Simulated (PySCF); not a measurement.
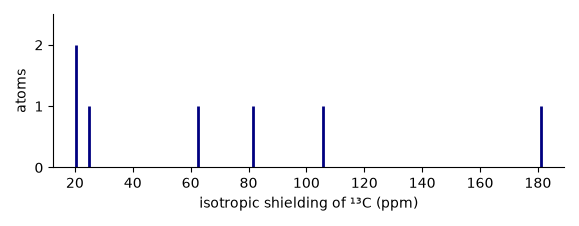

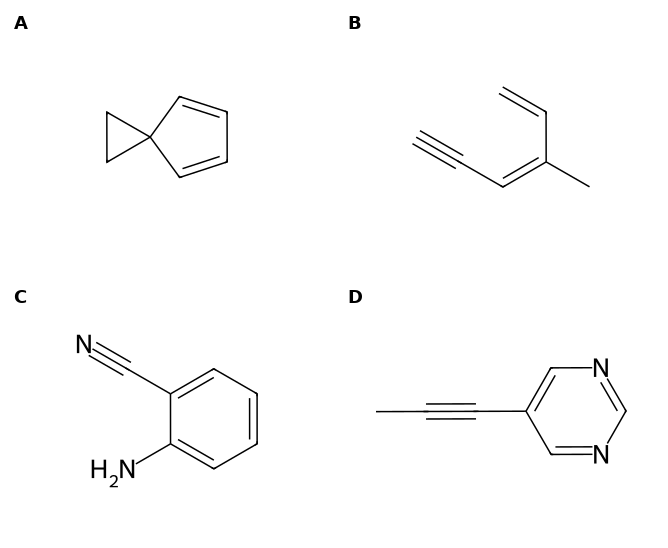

The sticks are computed shieldings of one of the molecules, for one fixed geometry (GFN2-xTB) with near-equal lines merged to their mean. Low shielding means a high chemical shift. Method: GIAO PBE0/pcSseg-1 NMR shielding, non-relativistic, gas phase (PySCF 2.14.0).

> Match the spectrum to a structure.

D, `CC#Cc1cncnc1`. Its 7 C atoms give lines at 20.5 (2 atoms), 24.9, 62.4, 81.5, 105.9, 181.0 ppm.

Time and hardware: 4 timed runs behind this (PBE0/pcSseg-1 NMR shielding) took 8.1 to 44 s of wall time each, on one thread of various AMD EPYC and Intel Xeon processors. Shared hosts.
